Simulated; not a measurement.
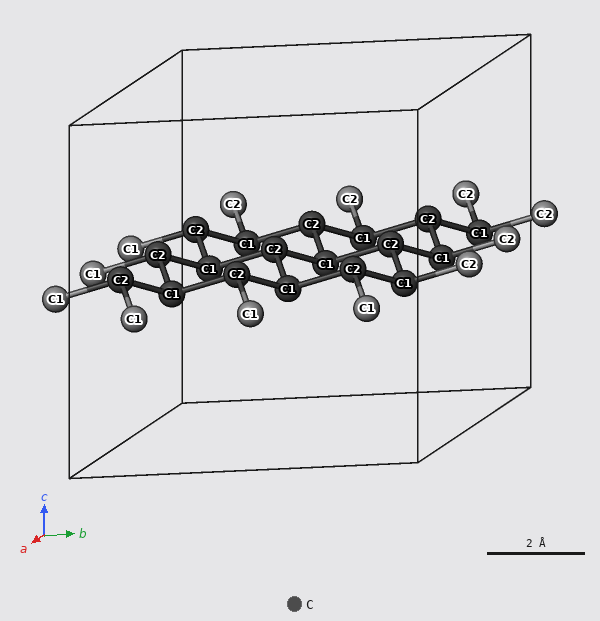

**Figure 1.** The starting structure (ball-and-stick view of the 3 × 3 repeat of the cell, with the vacuum cut short, seen slightly off an axis; neighbours outside the cell are drawn fainter; atoms are numbered from 1 in the order of the input). An atom can appear more than once, as a periodic image.

## Geometry relaxation of C (part 1 of 2)

- system: C (slab, 2 atoms in the cell)
- method: DFT, PBE, PAW with the program's default frozen-core files, scalar-relativistic, no spin polarisation

It belongs to a series of runs on one base structure; here: cell and atoms relaxed in the plane, PAW files. Figures and captions count atoms from 1; the log counts them from 0 in places.

The input:
```yaml
crystal:
  lattice:
    - [2.4624, 0.0, 0.0]
    - [-1.2312, 2.1325009543, 0.0]
    - [0.0, 0.0, 22.0]
  atoms:
    - { symbol: C, position: [0.3333333333, 0.6666666667, 0.4882545455] }
    - { symbol: C, position: [0.6666666667, 0.3333333333, 0.5117454545] }
  periodic: [true, true, false]
kpoints:
  mp_grid: { grid: [18, 18, 1] }
scf:
  occupations: { method: fermi_dirac, width: 0.05 }
hamiltonian:
  xc: pbe
  pseudopotentials: { kind: paw }
output:
  forces: true
  stress: true
  write_density: true
  write_potential: true
  elf: true
  volumetric_format: npy
relax:
  f_tol: 0.01
  max_steps: 60
  cell: {}
```

Run on 1 thread of Intel Xeon (Granite Rapids), 32 GiB of memory available, shared host.

Launched with:
```bash
dft run input.yaml --threads 1 --pin off --max-ram 3584MiB --backend cpu --events-out ev --progress --plain --runs-dir out
```

The program's output:
```
Warning: crystal.periodic: the lattice vector that does not repeat stood 0.000° off the slab's normal, 22.000 Å along it as the deck builds it. The run solves the slab on a vector along the normal, 24.834 Å long, with every atom where it was (on the deck's vector they left 21.48 Å outside them, and the widest stretch free of ions among them is 0.52 Å). A fractional position that the run reports is one of the run's cell, which starts as this one, and not of the deck's: it goes into a deck with that cell's vectors. The slab on that cell runs as it stands in a deck that lists each atom with its symbol and moment, types crystal.periodic and leaves out crystal.checkpoint, crystal.saddle_side, crystal.structure_sha256, crystal.space_group, crystal.setting, crystal.reduce_to_primitive, crystal.supercell, crystal.defects and each atom's wyckoff. Where those keys changed the vectors of the plane, lay the indices of each lattice_plane and lattice_line anew on these rows. Along the normal they count this vector already. An outside_sphere can name other atoms there (type this run's as sites). In the order of the run's atom list the slab is: crystal.lattice: [[2.4624, 0.0, 0.0], [-1.2312, 2.1325009543, 0.0], [0.0, -0.0, 24.833599995999997]]; position: [0.3333333332999999, 0.6666666666999999, 0.4325430063595359]; position: [0.6666666666999999, 0.3333333332999999, 0.45335352106877025];
crystal.periodic: the lattice vector that does not repeat stood 0.000° off the slab's normal, 22.000 Å along it as the deck builds it. The run solves the slab on a vector along the normal, 24.834 Å long, with every atom where it was (on the deck's vector they left 21.48 Å outside them, and the widest stretch free of ions among them is 0.52 Å). A fractional position that the run reports is one of the run's cell, which starts as this one, and not of the deck's: it goes into a deck with that cell's vectors. The slab on that cell runs as it stands in a deck that lists each atom with its symbol and moment, types crystal.periodic and leaves out crystal.checkpoint, crystal.saddle_side, crystal.structure_sha256, crystal.space_group, crystal.setting, crystal.reduce_to_primitive, crystal.supercell, crystal.defects and each atom's wyckoff. Where those keys changed the vectors of the plane, lay the indices of each lattice_plane and lattice_line anew on these rows. Along the normal they count this vector already. An outside_sphere can name other atoms there (type this run's as sites). In the order of the run's atom list the slab is: crystal.lattice: [[2.4624, 0.0, 0.0], [-1.2312, 2.1325009543, 0.0], [0.0, -0.0, 24.833599995999997]]; position: [0.3333333332999999, 0.6666666666999999, 0.4325430063595359]; position: [0.6666666666999999, 0.3333333332999999, 0.45335352106877025];
Engine: dft, x86_64-unknown-linux-gnu
Pseudopotentials: kind: paw
Pseudopotential: C, paw, valence charge 4, recommended cutoff 420 eV (normal), C.paw
Functional definition: PBE
  parameter kappa = 0.804
  parameter beta = 0.06672455060314922
  exchange = pbe_x(kappa = kappa, mu = beta*pi^2/3)
  correlation = pbe_c(beta = beta)
Crystal: 2 atoms, lattice volume = 130.403 Å³
Basis set: ecut = 420 eV, 2453 PW (Γ), exchange–correlation on 36×36×360 points (8 copies of the dense FFT grid, shifted against one another)
Bands: 8, of which v1, the nominal top of the filled ones, is band 4 counted from 1 (3 counted from 0)
Symmetry: 12 space group operations
Space group: P-3m1 (ITA 164), of the structure as read, at distance tolerance 5.1e-5 Å
k-points: 37 of 324
Non-local potential: C, projectors of the file, l = 0: 2, l = 1: 2, l = 2: 1
PAW form: soft (Blöchl's): semilocal exchange-correlation on the pseudo side does not see the compensation charge
PAW one-centre angular grid: C, 110 points (default); XC on 64 Gauss nodes
Initial density: superposition of atomic densities (neutral atoms: chi_scale 0, normalization atom), corrected by the library's trained network
Initial wavefunctions: pseudopotential atomic-orbital guess
Functional: x = pbe(κ = 0.804, μ = 0.2195149727645171), c = pbe(β = 0.06672455060314922)
SCF iter   1: F=—  HF=-499.601571 eV  |F-HF|=—  |Δ(HF+E_count)|=         —  Δρ=2.29e-3  dr2=7.27e-3  ethr=1.77e-3  ⟨swp⟩=8.3  Hψ=2883  notcnv=0
preconditioner: auto → LDOS  [metal: Δε(μ)=0.612 eV  Ē_g=14.650 eV  σ=0.050 eV  W_gap=0.50  n_scr=12 (ndim 8)  ℏωp=9.2 eV  f_vac=0.811  D(μ)=0.12/eV (n_scr^D=2)  β→1.0]
SCF iter   2: F=—  HF=-499.601657 eV  |F-HF|=—  |Δ(HF+E_count)|=   8.62e-5  Δρ=6.35e-4  dr2=6.63e-4  ethr=9.09e-5  ⟨swp⟩=4.6  Hψ=1114  notcnv=0
SCF iter   3: F=—  HF=-499.601441 eV  |F-HF|=—  |Δ(HF+E_count)|=   2.16e-4  Δρ=9.66e-5  dr2=1.72e-5  ethr=8.28e-6  ⟨swp⟩=2.9  Hψ=653  notcnv=0
SCF iter   4: F=—  HF=-499.601451 eV  |F-HF|=—  |Δ(HF+E_count)|=   9.55e-6  Δρ=1.24e-5  dr2=9.31e-8  ethr=2.15e-7  ⟨swp⟩=3.2  Hψ=698  notcnv=0
iter 5 did not close the SCF: its close was put off for the readings that it lacked (scf_convergence_deferred on its scf_iter line)
SCF iter   5: F=-499.601452 eV  HF=-499.601452 eV  |F-HF|=2.88e-8  |Δ(HF+E_count)|=   6.89e-7  Δρ=1.52e-6  dr2=1.54e-9  ethr=1.16e-9  ⟨swp⟩=3.4  Hψ=563  notcnv=0
SCF iter   6: F=-499.601452 eV  HF=-499.601452 eV  |F-HF|=1.54e-10  |Δ(HF+E_count)|=   2.89e-8  Δρ=1.15e-7  dr2=8.00e-12  ethr=1.93e-11  ⟨swp⟩=7.8  Hψ=1869  notcnv=0
SCF 1 converged in 6 iterations: F = -499.601452 eV  dr2 = 8.00e-12
  greatest PAW one-centre occupation: 0.672 electrons in one spin orbital (limit 2), on the C atom at site 1 (counted from 0), in its partial waves of l = 0
relax step   1: F+E_penalty+E_count = -499.60145176 eV  Δ(F+E_penalty+E_count) = +0.000e0 eV  max|allowed force component| = 8.898e0 eV/Å  Δτ_max = 0.0000 Å  P = +2.020 N/m  Ω = 130.403 Å³  fix = [c, alpha, beta]  reactions: c +0.000 N/m  (6 SCF iters, accepted)
Crystal: 2 atoms, lattice volume = 143.268 Å³
Basis set: ecut = 420 eV, 2861 PW (Γ), exchange–correlation on 36×36×360 points (8 copies of the dense FFT grid, shifted against one another)
Initial density: handed on by an earlier stage of this run
Initial wavefunctions: those handed on with the density
iter 1 solved again at ethr=1.22e-3 eV; its pass at ethr=3.10e-3 eV (dr2=9.74e-2 eV) is discarded
SCF iter   1: F=—  HF=-501.490380 eV  |F-HF|=—  |Δ(HF+E_count)|=         —  Δρ=1.42e-2  dr2=9.93e-2  ethr=1.22e-3  ⟨swp⟩=1.2  Hψ=3468  notcnv=0
preconditioner: auto → LDOS  [metal: Δε(μ)=0.000 eV  Ē_g=15.001 eV  σ=0.050 eV  W_gap=0.00  n_scr=12 (ndim 8)  ℏωp=8.8 eV  f_vac=0.833  D(μ)=0.12/eV (n_scr^D=2)  β→1.0]
SCF iter   2: F=—  HF=-501.478261 eV  |F-HF|=—  |Δ(HF+E_count)|=   1.21e-2  Δρ=2.33e-3  dr2=5.14e-3  ethr=1.22e-3  ⟨swp⟩=4.2  Hψ=785  notcnv=0
SCF iter   3: F=—  HF=-501.476337 eV  |F-HF|=—  |Δ(HF+E_count)|=   1.92e-3  Δρ=2.89e-4  dr2=5.55e-5  ethr=6.42e-5  ⟨swp⟩=3.7  Hψ=809  notcnv=0
SCF iter   4: F=—  HF=-501.476336 eV  |F-HF|=—  |Δ(HF+E_count)|=   1.07e-6  Δρ=1.95e-5  dr2=1.99e-7  ethr=2.50e-9  ⟨swp⟩=11.5  Hψ=2489  notcnv=0
SCF iter   5: F=-501.476337 eV  HF=-501.476337 eV  |F-HF|=6.51e-8  |Δ(HF+E_count)|=   9.98e-7  Δρ=1.64e-6  dr2=2.56e-9  ethr=2.49e-9  ⟨swp⟩=8.9  Hψ=1884  notcnv=0
SCF 2 converged in 5 iterations: F = -501.476337 eV  dr2 = 2.56e-9
  greatest PAW one-centre occupation: 0.646 electrons in one spin orbital (limit 2), on the C atom at site 1 (counted from 0), in its partial waves of l = 0
relax step   2: F+E_penalty+E_count = -501.47633730 eV  Δ(F+E_penalty+E_count) = -1.875e0 eV  max|allowed force component| = 2.122e0 eV/Å  Δτ_max = 0.1939 Å  P = -15.430 N/m  Ω = 143.268 Å³  energy of the carried Pulay correction = -6.489e-3 eV  fix = [c, alpha, beta]  reactions: c -0.000 N/m  (5 SCF iters, dr2 threshold 2.00e-7 eV, accepted)
Crystal: 2 atoms, lattice volume = 139.104 Å³
Basis set: ecut = 420 eV, 2765 PW (Γ), exchange–correlation on 36×36×360 points (8 copies of the dense FFT grid, shifted against one another)
iter 1 solved again at ethr=2.86e-4 eV; its pass at ethr=3.10e-3 eV (dr2=2.29e-2 eV) is discarded
SCF iter   1: F=—  HF=-501.739696 eV  |F-HF|=—  |Δ(HF+E_count)|=         —  Δρ=4.73e-3  dr2=2.32e-2  ethr=2.86e-4  ⟨swp⟩=2.2  Hψ=3009  notcnv=0
preconditioner: auto → LDOS  [metal: Δε(μ)=0.000 eV  Ē_g=15.887 eV  σ=0.050 eV  W_gap=0.00  n_scr=12 (ndim 8)  ℏωp=8.9 eV  f_vac=0.825  D(μ)=0.12/eV (n_scr^D=2)  β→1.0]
SCF iter   2: F=—  HF=-501.732097 eV  |F-HF|=—  |Δ(HF+E_count)|=   7.60e-3  Δρ=1.61e-3  dr2=3.47e-3  ethr=2.86e-4  ⟨swp⟩=3.9  Hψ=814  notcnv=0
SCF iter   3: F=—  HF=-501.730613 eV  |F-HF|=—  |Δ(HF+E_count)|=   1.48e-3  Δρ=9.17e-5  dr2=4.54e-6  ethr=4.34e-5  ⟨swp⟩=3.9  Hψ=876  notcnv=0
SCF iter   4: F=—  HF=-501.730618 eV  |F-HF|=—  |Δ(HF+E_count)|=   4.99e-6  Δρ=9.49e-6  dr2=7.42e-8  ethr=2.50e-9  ⟨swp⟩=13.2  Hψ=2129  notcnv=0
SCF iter   5: F=-501.730619 eV  HF=-501.730618 eV  |F-HF|=3.06e-8  |Δ(HF+E_count)|=   1.80e-7  Δρ=1.29e-6  dr2=1.59e-9  ethr=9.28e-10  ⟨swp⟩=8.6  Hψ=1958  notcnv=0
SCF 3 converged in 5 iterations: F = -501.730619 eV  dr2 = 1.59e-9
  greatest PAW one-centre occupation: 0.653 electrons in one spin orbital (limit 2), on the C atom at site 1 (counted from 0), in its partial waves of l = 0
relax step   3: F+E_penalty+E_count = -501.73061853 eV  Δ(F+E_penalty+E_count) = -2.543e-1 eV  max|allowed force component| = 9.336e-1 eV/Å  Δτ_max = 0.0365 Å  P = -11.221 N/m  Ω = 139.104 Å³  energy of the carried Pulay correction = -4.456e-3 eV  fix = [c, alpha, beta]  reactions: c -0.000 N/m  (5 SCF iters, dr2 threshold 2.00e-7 eV, accepted)
Crystal: 2 atoms, lattice volume = 131.738 Å³
Basis set: ecut = 420 eV, 2465 PW (Γ), exchange–correlation on 36×36×360 points (8 copies of the dense FFT grid, shifted against one another)
iter 1 solved again at ethr=7.34e-4 eV; its pass at ethr=3.10e-3 eV (dr2=5.87e-2 eV) is discarded
SCF iter   1: F=—  HF=-501.907699 eV  |F-HF|=—  |Δ(HF+E_count)|=         —  Δρ=6.80e-3  dr2=6.04e-2  ethr=7.34e-4  ⟨swp⟩=1.7  Hψ=2973  notcnv=0
preconditioner: auto → LDOS  [metal: Δε(μ)=0.000 eV  Ē_g=16.552 eV  σ=0.050 eV  W_gap=0.00  n_scr=12 (ndim 8)  ℏωp=9.2 eV  f_vac=0.825  D(μ)=0.12/eV (n_scr^D=2)  β→1.0]
SCF iter   2: F=—  HF=-501.885508 eV  |F-HF|=—  |Δ(HF+E_count)|=   2.22e-2  Δρ=2.41e-3  dr2=7.99e-3  ethr=7.34e-4  ⟨swp⟩=4.2  Hψ=921  notcnv=0
SCF iter   3: F=—  HF=-501.881892 eV  |F-HF|=—  |Δ(HF+E_count)|=   3.62e-3  Δρ=1.22e-4  dr2=6.35e-6  ethr=9.99e-5  ⟨swp⟩=3.6  Hψ=937  notcnv=0
SCF iter   4: F=—  HF=-501.881921 eV  |F-HF|=—  |Δ(HF+E_count)|=   2.89e-5  Δρ=4.00e-5  dr2=1.48e-6  ethr=2.50e-9  ⟨swp⟩=14.1  Hψ=2376  notcnv=0
SCF iter   5: F=-501.881920 eV  HF=-501.881920 eV  |F-HF|=3.13e-8  |Δ(HF+E_count)|=   3.64e-7  Δρ=1.11e-5  dr2=1.11e-7  ethr=2.50e-9  ⟨swp⟩=9.3  Hψ=2111  notcnv=0
SCF 4 converged in 5 iterations: F = -501.881920 eV  dr2 = 1.11e-7
  greatest PAW one-centre occupation: 0.670 electrons in one spin orbital (limit 2), on the C atom at site 1 (counted from 0), in its partial waves of l = 0
relax step   4: F+E_penalty+E_count = -501.88192023 eV  Δ(F+E_penalty+E_count) = -1.513e-1 eV  max|allowed force component| = 3.941e-3 eV/Å  Δτ_max = 0.0279 Å  P = -1.389 N/m  Ω = 131.738 Å³  energy of the carried Pulay correction = -7.031e-4 eV  fix = [c, alpha, beta]  reactions: c -0.000 N/m  (5 SCF iters, dr2 threshold 2.00e-7 eV, accepted)
Crystal: 2 atoms, lattice volume = 130.882 Å³
iter 1 solved again at ethr=1.13e-5 eV; its pass at ethr=3.10e-3 eV (dr2=9.02e-4 eV) is discarded
SCF iter   1: F=—  HF=-501.884302 eV  |F-HF|=—  |Δ(HF+E_count)|=         —  Δρ=7.92e-4  dr2=9.08e-4  ethr=1.13e-5  ⟨swp⟩=2.8  Hψ=2336  notcnv=0
preconditioner: auto → LDOS  [metal: Δε(μ)=0.000 eV  Ē_g=16.249 eV  σ=0.050 eV  W_gap=0.00  n_scr=12 (ndim 8)  ℏωp=9.2 eV  f_vac=0.827  D(μ)=0.12/eV (n_scr^D=2)  β→1.0]
SCF iter   2: F=—  HF=-501.883951 eV  |F-HF|=—  |Δ(HF+E_count)|=   3.51e-4  Δρ=3.05e-4  dr2=1.28e-4  ethr=1.13e-5  ⟨swp⟩=2.5  Hψ=611  notcnv=0
SCF iter   3: F=—  HF=-501.883913 eV  |F-HF|=—  |Δ(HF+E_count)|=   3.74e-5  Δρ=1.22e-5  dr2=1.42e-7  ethr=2.50e-9  ⟨swp⟩=12.1  Hψ=2645  notcnv=0
SCF iter   4: F=-501.883914 eV  HF=-501.883914 eV  |F-HF|=1.07e-8  |Δ(HF+E_count)|=   8.07e-7  Δρ=7.78e-7  dr2=2.75e-10  ethr=1.77e-9  ⟨swp⟩=8.7  Hψ=1964  notcnv=0
SCF 5 converged in 4 iterations: F = -501.883914 eV  dr2 = 2.75e-10
relax step   5: F+E_penalty+E_count = -501.88391404 eV  Δ(F+E_penalty+E_count) = -1.994e-3 eV  max|allowed force component| = 6.537e-4 eV/Å  Δτ_max = 0.0001 Å  P = -0.039 N/m  Ω = 130.882 Å³  energy of the carried Pulay correction = -2.529e-4 eV  fix = [c, alpha, beta]  reactions: c -0.000 N/m  (4 SCF iters, dr2 threshold 2.00e-7 eV, accepted)
Initial wavefunctions: pseudopotential atomic-orbital guess (no wavefunctions were taken with the density)
iter 1 solved again at ethr=3.76e-7 eV; its pass at ethr=3.10e-3 eV (dr2=3.01e-5 eV) is discarded
SCF iter   1: F=—  HF=-501.884104 eV  |F-HF|=—  |Δ(HF+E_count)|=         —  Δρ=8.18e-6  dr2=1.09e-8  ethr=3.76e-7  ⟨swp⟩=4.8  Hψ=4143  notcnv=0
eigensolver tolerance schedule: the retry pair's looser diagonalisation over-reported the residual by 2768.80 of it (diagonalisation noise at 0.51 of the residual, at the tolerance the schedule requests for it); recorded, not acted on — ethr = c·dr2/N_el stays at c = 1.0e-1
preconditioner: auto → LDOS  [metal: Δε(μ)=0.000 eV  Ē_g=16.179 eV  σ=0.050 eV  W_gap=0.00  n_scr=12 (ndim 8)  ℏωp=9.2 eV  f_vac=0.828  D(μ)=0.12/eV (n_scr^D=2)  β→1.0]
SCF iter   2: F=—  HF=-501.884112 eV  |F-HF|=—  |Δ(HF+E_count)|=   7.68e-6  Δρ=8.62e-7  dr2=4.90e-10  ethr=1.36e-10  ⟨swp⟩=3.8  Hψ=672  notcnv=0
SCF iter   3: F=—  HF=-501.884112 eV  |F-HF|=—  |Δ(HF+E_count)|=   1.28e-9  Δρ=1.45e-7  dr2=2.60e-11  ethr=6.12e-12  ⟨swp⟩=3.0  Hψ=518  notcnv=0
SCF iter   4: F=-501.884112 eV  HF=-501.884112 eV  |F-HF|=4.42e-11  |Δ(HF+E_count)|=   1.60e-9  Δρ=1.38e-8  dr2=1.08e-13  ethr=1.00e-12  ⟨swp⟩=12.8  Hψ=2257  notcnv=0
SCF 6 converged in 4 iterations: F = -501.884112 eV  dr2 = 1.08e-13
relax step   6: F+E_penalty+E_count = -501.88411216 eV  Δ(F+E_penalty+E_count) = -1.981e-4 eV  max|allowed force component| = 6.547e-4 eV/Å  Δτ_max = 0.0000 Å  P = -0.069 N/m  Ω = 130.882 Å³  fix = [c, alpha, beta]  reactions: c -0.000 N/m  stress off target by 6.94e-2 N/m on what of the cell is left free  SCF on the basis re-selected at this cell (its energy is not comparable with the rows above)  (4 SCF iters)
basis re-selected at this cell: Δ(F+E_penalty+E_count) = -1.981e-4 eV, ΔP = -0.030 N/m vs the last step (what re-selecting the basis moved, of the pressure what is left beyond the Pulay correction that the steps carried, after the strain that the cell walked since its last selection, with what the two solves' SCF thresholds leave and, on support functions, any second-order correction that the steps lacked; it is no measure of the basis error at this ecutwfc). This SCF's stress stands 6.94e-2 N/m from its target on what of the cell is left free (relax.cell.stress_2d_tol is 5.00e-2 N/m) and its largest allowed force component is 6.55e-4 eV/Å (relax.f_tol is 1.00e-2 eV/Å): not within both, so this SCF does not close the relaxation
Crystal: 2 atoms, lattice volume = 130.839 Å³
iter 1 solved again at ethr=2.77e-8 eV; its pass at ethr=3.10e-3 eV (dr2=2.21e-6 eV) is discarded
SCF iter   1: F=—  HF=-501.884134 eV  |F-HF|=—  |Δ(HF+E_count)|=         —  Δρ=3.91e-5  dr2=2.23e-6  ethr=2.77e-8  ⟨swp⟩=2.7  Hψ=2236  notcnv=0
preconditioner: auto → LDOS  [metal: Δε(μ)=0.000 eV  Ē_g=16.198 eV  σ=0.050 eV  W_gap=0.00  n_scr=12 (ndim 8)  ℏωp=9.2 eV  f_vac=0.828  D(μ)=0.12/eV (n_scr^D=2)  β→1.0]
SCF iter   2: F=—  HF=-501.884134 eV  |F-HF|=—  |Δ(HF+E_count)|=   5.32e-7  Δρ=1.53e-5  dr2=3.22e-7  ethr=2.77e-8  ⟨swp⟩=2.2  Hψ=451  notcnv=0
SCF iter   3: F=-501.884134 eV  HF=-501.884134 eV  |F-HF|=1.84e-8  |Δ(HF+E_count)|=   1.42e-7  Δρ=6.83e-7  dr2=5.27e-10  ethr=1.36e-10  ⟨swp⟩=8.7  Hψ=2058  notcnv=0
SCF 7 converged in 3 iterations: F = -501.884134 eV  dr2 = 5.27e-10
relax step   7: F+E_penalty+E_count = -501.88413440 eV  Δ(F+E_penalty+E_count) = -2.224e-5 eV  max|allowed force component| = 8.228e-6 eV/Å  Δτ_max = 0.0000 Å  P = -0.002 N/m  Ω = 130.839 Å³  energy of the carried Pulay correction = +1.845e-5 eV  fix = [c, alpha, beta]  reactions: c -0.000 N/m  (3 SCF iters, dr2 threshold 1.09e-8 eV, accepted)
iter 1 solved again at ethr=3.22e-7 eV; its pass at ethr=3.10e-3 eV (dr2=2.58e-5 eV) is discarded
SCF iter   1: F=—  HF=-501.884113 eV  |F-HF|=—  |Δ(HF+E_count)|=         —  Δρ=1.12e-6  dr2=7.21e-10  ethr=3.22e-7  ⟨swp⟩=4.8  Hψ=4165  notcnv=0
eigensolver tolerance schedule: the retry pair's looser diagonalisation over-reported the residual by 35719.00 of it (diagonalisation noise at an unbounded share of the residual, at the tolerance the schedule requests for it); recorded, not acted on — ethr = c·dr2/N_el stays at c = 1.0e-1
preconditioner: auto → LDOS  [metal: Δε(μ)=0.000 eV  Ē_g=16.197 eV  σ=0.050 eV  W_gap=0.00  n_scr=12 (ndim 8)  ℏωp=9.2 eV  f_vac=0.828  D(μ)=0.12/eV (n_scr^D=2)  β→1.0]
SCF iter   2: F=—  HF=-501.884115 eV  |F-HF|=—  |Δ(HF+E_count)|=   1.66e-6  Δρ=4.32e-7  dr2=1.58e-10  ethr=9.02e-12  ⟨swp⟩=4.9  Hψ=790  notcnv=0
SCF iter   3: F=-501.884115 eV  HF=-501.884115 eV  |F-HF|=1.49e-11  |Δ(HF+E_count)|=  4.71e-10  Δρ=9.55e-8  dr2=3.82e-12  ethr=1.00e-12  ⟨swp⟩=10.8  Hψ=2451  notcnv=0
SCF 8 converged in 3 iterations: F = -501.884115 eV  dr2 = 3.82e-12
relax step   8: F+E_penalty+E_count = -501.88411469 eV  Δ(F+E_penalty+E_count) = +1.971e-5 eV  max|allowed force component| = 9.147e-6 eV/Å  Δτ_max = 0.0000 Å  P = -0.002 N/m  Ω = 130.839 Å³  fix = [c, alpha, beta]  reactions: c -0.000 N/m  stress off target by 1.90e-3 N/m on what of the cell is left free  SCF on the basis re-selected at this cell (its energy is not comparable with the rows above)  (3 SCF iters)
```

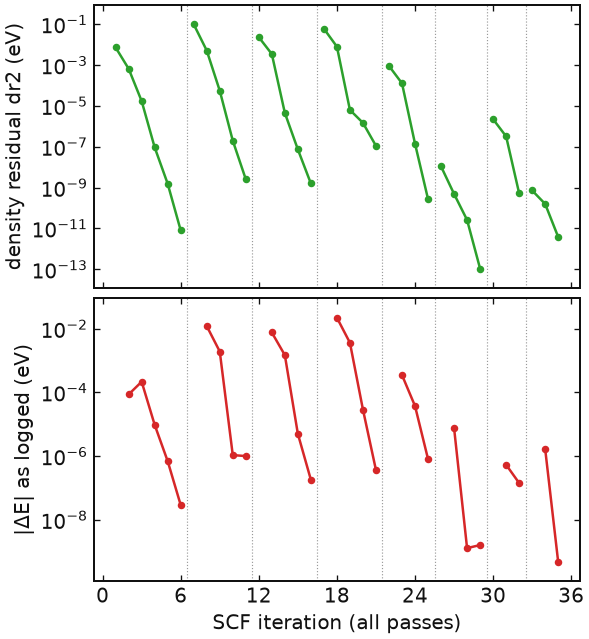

**Figure 2.** Convergence of the self-consistent field: density residual dr2 and size of the energy change against the SCF iteration. The dotted lines part the SCF passes of the relaxation: geometry steps, rejected trials and re-solves on a re-selected basis. The 8 passes take 3 to 6 iterations each, 35 in all.

The run behind this (2 atoms in its input) took 11 s of wall time on one thread of Intel Xeon 6975P-C (Granite Rapids). The machine was shared with other jobs. The program was a development build.
